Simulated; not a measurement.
# SnBi2: a trial structure relaxed, part 3 of 4

Where does SnBi2 go from the start given, CaC2 type (I4/mmm, No. 139)?

DFT PBE, scalar-relativistic, plane waves, PAW.

## Step 4: Full relaxation

input.yaml

```yaml
crystal:
  lattice:
    - [-2.086650186, 2.086650186, 5.2904481251]
    - [2.086650186, -2.086650186, 5.2904481251]
    - [2.086650186, 2.086650186, -5.2904481251]
  atoms:
    - { symbol: Sn, position: [0.0, 0.0, 0.0] }
    - { symbol: Bi, position: [0.6664785415, 0.6664785415, 0.0] }
    - { symbol: Bi, position: [0.3335214585, 0.3335214585, 0.0] }
basis:
  ecutwfc: 420
kpoints:
  mp_grid: { grid: [16, 16, 16] }
hamiltonian:
  xc: pbe
scf:
  occupations: { method: gaussian, width: 0.1 }
output:
  forces: true
  stress: true
  eigenvalues: true
relax:
  adjacent_minimum: "off"
  f_tol: 0.01
  max_steps: 80
  cell: { stress_tol: 0.05 }
```

Run with:

```sh
dft run input.yaml --threads 1 --pin off --max-ram 2560MiB --backend cpu --events-out ev --progress --plain --runs-dir out
```

The program printed:

```text
Warning: RAYON_NUM_THREADS=1 ignored (pool sized by the plan → 1); use --threads N
basis.fft_grid_basis auto: the FFT boxes are laid along the combinations [[1, 0, 1], [0, 1, 1], [0, 0, 1]] of the cell's own vectors, 4.173, 4.173 and 6.058 Å long. The dense box has 30×30×45 points. Along the cell's own vectors, as sized, it would have 45×45×45, 2.25 times as many. Of the 16 symmetry operations that the crystal satisfies within crystal.symmetry.tolerance (time reversal apart; of a slab, those that keep its plane) the dense box along the cell's own vectors carries 16, and the one as laid loses 12 of those. basis.fft_grid_basis: typed keeps the cell's own vectors: state it where this run's energies or levels are differenced outside the engine with another run's, or held beside a run that keeps those vectors.
Engine: dft, aarch64-unknown-linux-gnu
Pseudopotentials: kind: paw
Pseudopotential: Sn, paw, valence charge 14, recommended cutoff 420 eV (normal), Sn.paw
Pseudopotential: Bi, paw, valence charge 15, recommended cutoff 420 eV (normal), Bi.paw
Functional definition: PBE
  parameter kappa = 0.804
  parameter beta = 0.06672455060314922
  exchange = pbe_x(kappa = kappa, mu = beta*pi^2/3)
  correlation = pbe_c(beta = beta)
Crystal: 3 atoms, lattice volume = 92.141 Å³
Basis set: ecut = 420 eV, 1781 PW (Γ), FFT grids on a1+a3, a2+a3, a3, exchange–correlation on 60×60×90 points (8 copies of the dense FFT grid, shifted against one another)
Bands: 27, of which v1, the nominal top of the filled ones, is band 22 counted from 1 (21 counted from 0)
Symmetry: 16 space group operations
Space group: I4/mmm (ITA 139), of the structure as read, at distance tolerance 4.5e-5 Å
k-points: 349 of 4096
Non-local potential: Sn, projectors of the file, l = 0: 2, l = 1: 2, l = 2: 2, l = 3: 2
Non-local potential: Bi, projectors of the file, l = 0: 2, l = 1: 2, l = 2: 2, l = 3: 2
PAW form: soft (Blöchl's): semilocal exchange-correlation on the pseudo side does not see the compensation charge
PAW one-centre angular grid: Sn, 590 points (default); XC on 64 Gauss nodes
PAW one-centre angular grid: Bi, 590 points (default); XC on 64 Gauss nodes
Initial density: superposition of atomic densities (neutral atoms: chi_scale 0, normalization atom), corrected by the library's trained network
Initial wavefunctions: pseudopotential atomic-orbital guess
Functional: x = pbe(κ = 0.804, μ = 0.2195149727645171), c = pbe(β = 0.06672455060314922)
SCF iter   1: F=—  HF=-30816.986139 eV  |F-HF|=—  |Δ(HF+E_count)|=         —  Δρ=8.56e-4  dr2=5.08e-4  ethr=1.77e-3  ⟨swp⟩=6.1  Hψ=43515  notcnv=0
preconditioner: auto → Kerker (q_TF=auto, 2.412 Å⁻¹)  [metal: Δε(μ)=0.010 eV  Ē_g=19.460 eV  σ=0.100 eV  W_gap=0.06  n_scr=24 (ndim 8)  ℏωp=25.7 eV  f_vac=0.000  D(μ)=1.83/eV (n_scr^D=10)]
SCF iter   2: F=—  HF=-30816.985281 eV  |F-HF|=—  |Δ(HF+E_count)|=   8.58e-4  Δρ=5.04e-4  dr2=1.36e-4  ethr=1.16e-6  ⟨swp⟩=3.0  Hψ=20934  notcnv=0
SCF iter   3: F=—  HF=-30816.985410 eV  |F-HF|=—  |Δ(HF+E_count)|=   1.28e-4  Δρ=1.96e-4  dr2=3.23e-5  ethr=3.10e-7  ⟨swp⟩=2.0  Hψ=10681  notcnv=0
SCF iter   4: F=—  HF=-30816.985445 eV  |F-HF|=—  |Δ(HF+E_count)|=   3.55e-5  Δρ=4.60e-5  dr2=2.78e-6  ethr=7.34e-8  ⟨swp⟩=2.0  Hψ=11437  notcnv=0
SCF iter   5: F=—  HF=-30816.985445 eV  |F-HF|=—  |Δ(HF+E_count)|=   1.65e-7  Δρ=8.84e-6  dr2=1.26e-7  ethr=6.32e-9  ⟨swp⟩=2.8  Hψ=16520  notcnv=0
SCF iter   6: F=-30816.985446 eV  HF=-30816.985446 eV  |F-HF|=5.98e-9  |Δ(HF+E_count)|=   1.05e-8  Δρ=4.15e-6  dr2=1.88e-8  ethr=2.27e-10  ⟨swp⟩=7.2  Hψ=38652  notcnv=0
SCF 1 converged in 6 iterations: F = -30816.985446 eV  dr2 = 1.88e-8
relax step   1: F+E_penalty+E_count = -30816.98544550 eV  Δ(F+E_penalty+E_count) = +0.000e0 eV  max|allowed force component| = 7.862e-2 eV/Å  Δτ_max = 0.0000 Å  P = +0.064 GPa  Ω = 92.141 Å³  (6 SCF iters, dr2 threshold 1.00e-7 eV, accepted)
Crystal: 3 atoms, lattice volume = 92.278 Å³
Basis set: ecut = 420 eV, 1765 PW (Γ), FFT grids on a1+a3, a2+a3, a3, exchange–correlation on 60×60×90 points (8 copies of the dense FFT grid, shifted against one another)
Initial density: handed on by an earlier stage of this run
Initial wavefunctions: those handed on with the density
iter 1 solved again at ethr=3.85e-7 eV; its pass at ethr=3.10e-3 eV (dr2=1.70e-4 eV) is discarded
SCF iter   1: F=—  HF=-30816.988336 eV  |F-HF|=—  |Δ(HF+E_count)|=         —  Δρ=3.40e-4  dr2=1.43e-4  ethr=3.85e-7  ⟨swp⟩=3.0  Hψ=56250  notcnv=0
preconditioner: auto → Kerker (q_TF=auto, 2.411 Å⁻¹)  [metal: Δε(μ)=0.013 eV  Ē_g=19.447 eV  σ=0.100 eV  W_gap=0.08  n_scr=24 (ndim 8)  ℏωp=25.6 eV  f_vac=0.000  D(μ)=1.79/eV (n_scr^D=10)]
SCF iter   2: F=—  HF=-30816.988344 eV  |F-HF|=—  |Δ(HF+E_count)|=   8.37e-6  Δρ=2.24e-4  dr2=7.21e-5  ethr=3.26e-7  ⟨swp⟩=1.0  Hψ=9423  notcnv=0
SCF iter   3: F=—  HF=-30816.988339 eV  |F-HF|=—  |Δ(HF+E_count)|=   4.96e-6  Δρ=3.09e-5  dr2=2.50e-6  ethr=1.64e-7  ⟨swp⟩=2.0  Hψ=11145  notcnv=0
SCF iter   4: F=-30816.988339 eV  HF=-30816.988339 eV  |F-HF|=6.76e-8  |Δ(HF+E_count)|=   5.76e-7  Δρ=1.05e-5  dr2=1.56e-7  ethr=6.82e-10  ⟨swp⟩=5.5  Hψ=47219  notcnv=0
SCF 2 converged in 4 iterations: F = -30816.988339 eV  dr2 = 1.56e-7
relax step   2: F+E_penalty+E_count = -30816.98833871 eV  Δ(F+E_penalty+E_count) = -2.893e-3 eV  max|allowed force component| = 5.571e-2 eV/Å  Δτ_max = 0.0167 Å  P = -0.095 GPa  Ω = 92.278 Å³  energy of the carried Pulay correction = -2.693e-5 eV  (4 SCF iters, dr2 threshold 3.00e-7 eV, accepted)
Crystal: 3 atoms, lattice volume = 91.056 Å³
iter 1 solved again at ethr=6.57e-6 eV; its pass at ethr=3.10e-3 eV (dr2=2.89e-3 eV) is discarded
SCF iter   1: F=—  HF=-30816.992312 eV  |F-HF|=—  |Δ(HF+E_count)|=         —  Δρ=1.35e-3  dr2=2.90e-3  ethr=6.57e-6  ⟨swp⟩=2.2  Hψ=57040  notcnv=0
preconditioner: auto → Kerker (q_TF=auto, 2.417 Å⁻¹)  [metal: Δε(μ)=0.001 eV  Ē_g=19.494 eV  σ=0.100 eV  W_gap=0.01  n_scr=24 (ndim 8)  ℏωp=25.8 eV  f_vac=0.000  D(μ)=1.79/eV (n_scr^D=10)]
SCF iter   2: F=—  HF=-30816.992191 eV  |F-HF|=—  |Δ(HF+E_count)|=   1.21e-4  Δρ=8.96e-4  dr2=1.51e-3  ethr=6.57e-6  ⟨swp⟩=1.0  Hψ=9423  notcnv=0
SCF iter   3: F=—  HF=-30816.992008 eV  |F-HF|=—  |Δ(HF+E_count)|=   1.83e-4  Δρ=1.30e-4  dr2=4.03e-5  ethr=3.44e-6  ⟨swp⟩=2.0  Hψ=11141  notcnv=0
SCF iter   4: F=—  HF=-30816.992011 eV  |F-HF|=—  |Δ(HF+E_count)|=   2.50e-6  Δρ=4.04e-5  dr2=2.28e-6  ethr=9.16e-8  ⟨swp⟩=2.2  Hψ=12774  notcnv=0
SCF iter   5: F=—  HF=-30816.992011 eV  |F-HF|=—  |Δ(HF+E_count)|=   2.61e-7  Δρ=1.32e-5  dr2=2.15e-7  ethr=5.17e-9  ⟨swp⟩=2.0  Hψ=13624  notcnv=0
SCF iter   6: F=-30816.992011 eV  HF=-30816.992011 eV  |F-HF|=1.24e-10  |Δ(HF+E_count)|=   3.49e-8  Δρ=3.22e-6  dr2=9.17e-9  ethr=4.41e-10  ⟨swp⟩=6.8  Hψ=44580  notcnv=0
SCF 3 converged in 6 iterations: F = -30816.992011 eV  dr2 = 9.17e-9
relax step   3: F+E_penalty+E_count = -30816.99201064 eV  Δ(F+E_penalty+E_count) = -3.672e-3 eV  max|allowed force component| = 1.902e-2 eV/Å  Δτ_max = 0.0573 Å  P = +0.429 GPa  Ω = 91.056 Å³  energy of the carried Pulay correction = +2.150e-4 eV  (6 SCF iters, dr2 threshold 1.94e-7 eV, accepted)
Crystal: 3 atoms, lattice volume = 91.741 Å³
iter 1 solved again at ethr=3.96e-7 eV; its pass at ethr=3.10e-3 eV (dr2=1.74e-4 eV) is discarded
SCF iter   1: F=—  HF=-30816.993696 eV  |F-HF|=—  |Δ(HF+E_count)|=         —  Δρ=3.87e-4  dr2=1.67e-4  ethr=3.96e-7  ⟨swp⟩=3.0  Hψ=57310  notcnv=0
preconditioner: auto → Kerker (q_TF=auto, 2.414 Å⁻¹)  [metal: Δε(μ)=0.007 eV  Ē_g=19.478 eV  σ=0.100 eV  W_gap=0.04  n_scr=24 (ndim 8)  ℏωp=25.7 eV  f_vac=0.000  D(μ)=1.76/eV (n_scr^D=10)]
SCF iter   2: F=—  HF=-30816.993694 eV  |F-HF|=—  |Δ(HF+E_count)|=   1.20e-6  Δρ=2.57e-4  dr2=8.98e-5  ethr=3.80e-7  ⟨swp⟩=1.0  Hψ=9423  notcnv=0
SCF iter   3: F=—  HF=-30816.993690 eV  |F-HF|=—  |Δ(HF+E_count)|=   4.08e-6  Δρ=3.82e-5  dr2=3.92e-6  ethr=2.04e-7  ⟨swp⟩=2.0  Hψ=11193  notcnv=0
SCF iter   4: F=—  HF=-30816.993689 eV  |F-HF|=—  |Δ(HF+E_count)|=   1.06e-6  Δρ=1.53e-5  dr2=3.29e-7  ethr=8.91e-9  ⟨swp⟩=3.0  Hψ=17196  notcnv=0
SCF iter   5: F=-30816.993689 eV  HF=-30816.993689 eV  |F-HF|=5.02e-9  |Δ(HF+E_count)|=   5.52e-8  Δρ=4.43e-6  dr2=1.95e-8  ethr=6.82e-10  ⟨swp⟩=6.4  Hψ=40328  notcnv=0
SCF 4 converged in 5 iterations: F = -30816.993689 eV  dr2 = 1.95e-8
relax step   4: F+E_penalty+E_count = -30816.99368918 eV  Δ(F+E_penalty+E_count) = -1.679e-3 eV  max|allowed force component| = 2.396e-2 eV/Å  Δτ_max = 0.0172 Å  P = +0.063 GPa  Ω = 91.741 Å³  energy of the carried Pulay correction = +7.889e-5 eV  (5 SCF iters, dr2 threshold 3.00e-7 eV, accepted)
Crystal: 3 atoms, lattice volume = 92.299 Å³
Basis set: ecut = 420 eV, 1799 PW (Γ), FFT grids on a1+a3, a2+a3, a3, exchange–correlation on 60×60×90 points (8 copies of the dense FFT grid, shifted against one another)
iter 1 solved again at ethr=4.63e-6 eV; its pass at ethr=3.10e-3 eV (dr2=2.04e-3 eV) is discarded
SCF iter   1: F=—  HF=-30816.995580 eV  |F-HF|=—  |Δ(HF+E_count)|=         —  Δρ=1.34e-3  dr2=2.07e-3  ethr=4.63e-6  ⟨swp⟩=2.1  Hψ=58667  notcnv=0
preconditioner: auto → Kerker (q_TF=auto, 2.411 Å⁻¹)  [metal: Δε(μ)=0.003 eV  Ē_g=19.484 eV  σ=0.100 eV  W_gap=0.02  n_scr=24 (ndim 8)  ℏωp=25.6 eV  f_vac=0.000  D(μ)=1.53/eV (n_scr^D=10)]
SCF iter   2: F=—  HF=-30816.995588 eV  |F-HF|=—  |Δ(HF+E_count)|=   7.51e-6  Δρ=8.87e-4  dr2=1.14e-3  ethr=4.63e-6  ⟨swp⟩=1.0  Hψ=9423  notcnv=0
SCF iter   3: F=—  HF=-30816.995532 eV  |F-HF|=—  |Δ(HF+E_count)|=   5.54e-5  Δρ=1.38e-4  dr2=5.20e-5  ethr=2.60e-6  ⟨swp⟩=2.0  Hψ=11076  notcnv=0
SCF iter   4: F=—  HF=-30816.995512 eV  |F-HF|=—  |Δ(HF+E_count)|=   2.07e-5  Δρ=4.42e-5  dr2=2.64e-6  ethr=1.18e-7  ⟨swp⟩=2.6  Hψ=14892  notcnv=0
SCF iter   5: F=—  HF=-30816.995517 eV  |F-HF|=—  |Δ(HF+E_count)|=   5.13e-6  Δρ=1.52e-5  dr2=2.69e-7  ethr=6.01e-9  ⟨swp⟩=2.0  Hψ=13616  notcnv=0
SCF iter   6: F=-30816.995517 eV  HF=-30816.995517 eV  |F-HF|=5.11e-9  |Δ(HF+E_count)|=   6.44e-8  Δρ=3.66e-6  dr2=1.31e-8  ethr=8.16e-11  ⟨swp⟩=6.9  Hψ=45077  notcnv=0
SCF 5 converged in 6 iterations: F = -30816.995517 eV  dr2 = 1.31e-8
relax step   5: F+E_penalty+E_count = -30816.99551703 eV  Δ(F+E_penalty+E_count) = -1.828e-3 eV  max|allowed force component| = 4.031e-3 eV/Å  Δτ_max = 0.0573 Å  P = -0.010 GPa  Ω = 92.299 Å³  energy of the carried Pulay correction = -3.121e-5 eV  (6 SCF iters, dr2 threshold 3.59e-8 eV, accepted)
Crystal: 3 atoms, lattice volume = 92.297 Å³
iter 1 solved again at ethr=6.11e-8 eV; its pass at ethr=3.10e-3 eV (dr2=2.69e-5 eV) is discarded
SCF iter   1: F=—  HF=-30816.995611 eV  |F-HF|=—  |Δ(HF+E_count)|=         —  Δρ=9.22e-5  dr2=1.44e-5  ethr=6.11e-8  ⟨swp⟩=3.0  Hψ=56276  notcnv=0
preconditioner: auto → Kerker (q_TF=auto, 2.411 Å⁻¹)  [metal: Δε(μ)=0.013 eV  Ē_g=19.484 eV  σ=0.100 eV  W_gap=0.07  n_scr=24 (ndim 8)  ℏωp=25.6 eV  f_vac=0.000  D(μ)=1.54/eV (n_scr^D=10)]
SCF iter   2: F=—  HF=-30816.995600 eV  |F-HF|=—  |Δ(HF+E_count)|=   1.04e-5  Δρ=6.15e-5  dr2=7.71e-6  ethr=3.28e-8  ⟨swp⟩=1.0  Hψ=9423  notcnv=0
SCF iter   3: F=—  HF=-30816.995598 eV  |F-HF|=—  |Δ(HF+E_count)|=   2.17e-6  Δρ=1.12e-5  dr2=1.72e-7  ethr=1.75e-8  ⟨swp⟩=2.0  Hψ=11148  notcnv=0
SCF iter   4: F=-30816.995598 eV  HF=-30816.995598 eV  |F-HF|=1.62e-9  |Δ(HF+E_count)|=   1.04e-8  Δρ=2.68e-6  dr2=7.69e-9  ethr=2.70e-11  ⟨swp⟩=5.0  Hψ=46252  notcnv=0
SCF 6 converged in 4 iterations: F = -30816.995598 eV  dr2 = 7.69e-9
relax step   6: F+E_penalty+E_count = -30816.99559821 eV  Δ(F+E_penalty+E_count) = -8.118e-5 eV  max|allowed force component| = 2.921e-3 eV/Å  Δτ_max = 0.0036 Å  P = +0.004 GPa  Ω = 92.297 Å³  energy of the carried Pulay correction = -3.068e-5 eV  (4 SCF iters, dr2 threshold 1.19e-8 eV, accepted)
Initial wavefunctions: pseudopotential atomic-orbital guess (no wavefunctions were taken with the density)
iter 1 solved again at ethr=5.76e-8 eV; its pass at ethr=3.10e-3 eV (dr2=2.54e-5 eV) is discarded
SCF iter   1: F=—  HF=-30816.995478 eV  |F-HF|=—  |Δ(HF+E_count)|=         —  Δρ=1.57e-4  dr2=6.10e-7  ethr=5.76e-8  ⟨swp⟩=4.0  Hψ=73620  notcnv=0
SCF iter   2: F=—  HF=-30816.995584 eV  |F-HF|=—  |Δ(HF+E_count)|=   1.07e-4  Δρ=7.99e-5  dr2=1.64e-7  ethr=1.39e-9  ⟨swp⟩=1.8  Hψ=10173  notcnv=0
SCF iter   3: F=—  HF=-30816.995624 eV  |F-HF|=—  |Δ(HF+E_count)|=   3.97e-5  Δρ=1.07e-6  dr2=7.67e-10  ethr=3.72e-10  ⟨swp⟩=2.1  Hψ=11720  notcnv=0
SCF iter   4: F=—  HF=-30816.995624 eV  |F-HF|=—  |Δ(HF+E_count)|=   2.06e-9  Δρ=3.51e-7  dr2=1.86e-10  ethr=1.00e-12  ⟨swp⟩=9.4  Hψ=61073  notcnv=0
SCF iter   5: F=-30816.995624 eV  HF=-30816.995624 eV  |F-HF|=7.28e-12  |Δ(HF+E_count)|=  1.09e-10  Δρ=9.53e-8  dr2=1.93e-11  ethr=1.00e-12  ⟨swp⟩=6.0  Hψ=47036  notcnv=0
SCF 7 converged in 5 iterations: F = -30816.995624 eV  dr2 = 1.93e-11
relax step   7: F+E_penalty+E_count = -30816.99562385 eV  Δ(F+E_penalty+E_count) = -2.564e-5 eV  max|allowed force component| = 2.898e-3 eV/Å  Δτ_max = 0.0000 Å  P = +0.003 GPa  Ω = 92.297 Å³  stress off target by 4.21e-2 GPa  SCF on the basis re-selected at this cell (its energy is not comparable with the rows above)  (5 SCF iters)
basis re-selected at this cell: Δ(F+E_penalty+E_count) = -2.564e-5 eV, ΔP = -0.000 GPa vs the last step (what re-selecting the basis moved, of the pressure what is left beyond the Pulay correction that the steps carried, after the strain that the cell walked since its last selection, with what the two solves' SCF thresholds leave and, on support functions, any second-order correction that the steps lacked; it is no measure of the basis error at this ecutwfc). This SCF's stress stands 4.21e-2 GPa from its target on what of the cell is left free (relax.cell.stress_tol is 5.00e-2 GPa) and its largest allowed force component is 2.90e-3 eV/Å (relax.f_tol is 1.00e-2 eV/Å): within both
SCF converged after 5 iterations
Free energy (F): -30816.995624 eV
Harris-Foulkes:  -30816.995624 eV  (|F-HF|=7.28e-12)
Internal energy: -30816.987945 eV  (E = F + TS)
E sigma→0 (E₀):  -30816.991784 eV
Entropy (-TS):   -0.007679 eV (-2.560 meV/atom)
Fermi energy:    10.968352 eV
--- Per-component energies (eV) ---
  E_band       = -265.229296
  E_kinetic    = 789.246814
  E_local      = -3723.649337  (includes V_loc(G=0)·N_el)
  E_nonlocal   = 1086.971727
  E_hartree    = 1445.601824
  E_xc         = -685.282057
  E_vxc        = -384.509110  (∫ρ·V_xc dr)
  E_paw        = -25460.722915  (= ΣΔE_a)
  E_vpaw       = -924.492160  (= ΣTr[D̂ρ^β])
  E_aug_tail   = -0.000865  (compensation charges beyond the density's cutoff)
  E_ewald      = -4269.153136
  E_smearing   = -0.007679  (= −TS)
  E_closure    = 0.000000  (closes the sum)
  Σ components = -30816.995624   (vs F -30816.995624, Δ=0.00e0)
--- Forces (eV/Å), atoms counted from 1 ---
  atom   1  Sn    -0.00000000    -0.00000000     0.00000000
  atom   2  Bi     0.00000000     0.00000000     0.00289762
  atom   3  Bi     0.00000000     0.00000000    -0.00289762
  max |Σ_I F_I| component: 6.94e-18 eV/Å
--- Stress (GPa, compression-positive) ---
       -0.016285      -0.000000       0.000000
       -0.000000      -0.016285       0.000000
        0.000000       0.000000       0.042107
  P = ⅓ Tr σ = 0.0032 GPa (0.032 kbar)
--- Band table (eV; the first three rows and the last of 349) ---
  k-point 0: bands = ["-11.9969", "-11.9463", "-11.9463", "-11.9462", "-11.9459", "-11.9270", "-11.9270", "-11.9145", "-11.9142", "-11.8801", "-10.5402", "-10.5343", "-10.5327", "-10.5327", "-10.5197", "-1.8928", "1.3469", "4.6388", "8.5130", "9.7917", "10.1996", "10.1996", "10.5654", "10.5654", "14.9390", "15.4862", "16.4845"]
  k-point 1: bands = ["-11.9971", "-11.9490", "-11.9488", "-11.9451", "-11.9421", "-11.9280", "-11.9266", "-11.9128", "-11.9125", "-11.8808", "-10.5396", "-10.5333", "-10.5328", "-10.5326", "-10.5201", "-1.8343", "1.3508", "4.6554", "8.0941", "9.2219", "9.9944", "10.3656", "10.8120", "11.3234", "15.2592", "15.6491", "15.8087"]
  k-point 2: bands = ["-11.9981", "-11.9575", "-11.9510", "-11.9423", "-11.9354", "-11.9297", "-11.9254", "-11.9090", "-11.9081", "-11.8820", "-10.5382", "-10.5332", "-10.5325", "-10.5305", "-10.5216", "-1.6613", "1.3565", "4.6760", "7.5218", "8.6079", "9.5084", "9.8891", "11.9648", "12.4798", "14.0311", "16.0502", "16.6247"]
  k-point 348: bands = ["-12.0400", "-11.9860", "-11.9860", "-11.9536", "-11.9354", "-11.9071", "-11.8908", "-11.8872", "-11.8872", "-11.8706", "-10.5377", "-10.5343", "-10.5313", "-10.5313", "-10.5195", "-0.8172", "-0.6252", "5.0118", "8.9562", "8.9562", "11.1480", "11.9778", "12.4642", "13.3831", "13.3831", "14.1258", "14.9710"]
--- Relaxed structure (6 steps of the walk, 6 accepted, 1 SCFs on fresh bases) ---
  F+E_penalty+E_count = -30816.99562385 eV   max|allowed force component| = 2.898e-3 eV/Å   (the final SCF, on the basis selected at the relaxed cell)
  cell:  # Å, volume = 92.2966 Å³
    - [-2.0597342424640472, 2.0597342424640472, 5.438805182267256]
    - [2.0597342424640472, -2.0597342424640472, 5.438805182267256]
    - [2.0597342424640472, 2.0597342424640472, -5.438805182267256]
  atoms:
    - { symbol: Sn, position: [-8.470679370893641e-19, -8.47067937089364e-19, 2.288814489915129e-34] }
    - { symbol: Bi, position: [0.6520905158340161, 0.6520905158340161, -1.7790601859334952e-34] }
    - { symbol: Bi, position: [0.347909484165984, 0.347909484165984, -1.1333069199278584e-34] }
```

It took 5.9 min on 1 thread of Arm Neoverse V2, shared host; peak memory 0.87 GiB.

The steps of the relaxation:

```
step  energy from step 1 (eV/cell)  largest force component (eV/Å)  pressure (GPa)  volume (Å³)
   1                        0.0000                          0.0786            0.06        92.14
   2                       -0.0029                          0.0557           -0.09        92.28
   3                       -0.0066                          0.0190            0.43        91.06
   4                       -0.0082                          0.0240            0.06        91.74
   5                       -0.0101                          0.0040           -0.01        92.30
   6                       -0.0102                          0.0029            0.00        92.30
   7                       -0.0102                          0.0029            0.00        92.30
```

Step 1 is the start. Step 7 repeats the geometry before it on a plane-wave basis chosen anew for that cell, so its energy need not be comparable with the rows above.

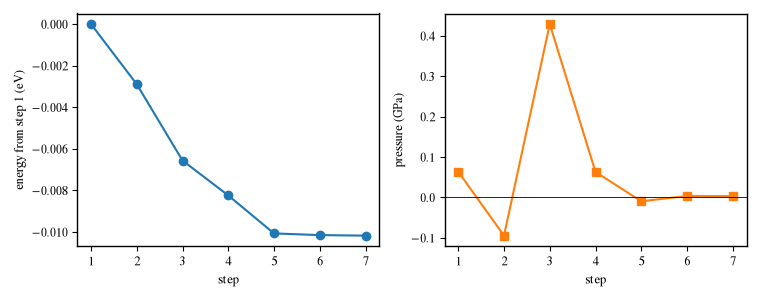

Energy and pressure along the relaxation.

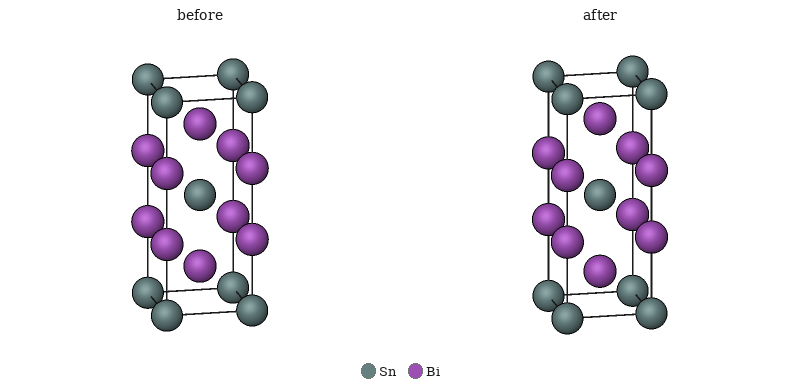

The structure before (left) and after (right) the relaxation, drawn at the same scale.

Lengths and angles in the start's conventional setting:

|  | before | after | change |
| --- | --- | --- | --- |
| a (Å) | 4.173 | 4.119 | -1.3 % |
| b (Å) | 4.173 | 4.119 | -1.3 % |
| c (Å) | 10.581 | 10.878 | +2.8 % |
| volume (Å³/atom) | 30.71 | 30.77 | +0.2 % |
| shortest distance (Å) | 3.437 | 3.309 | -3.7 % |
| space group (0.01 Å) | I4/mmm | I4/mmm | same |

Forces and stress were held to the start's 16 operations: a distortion of lower symmetry was not tested.

[end of part 3 of 4]
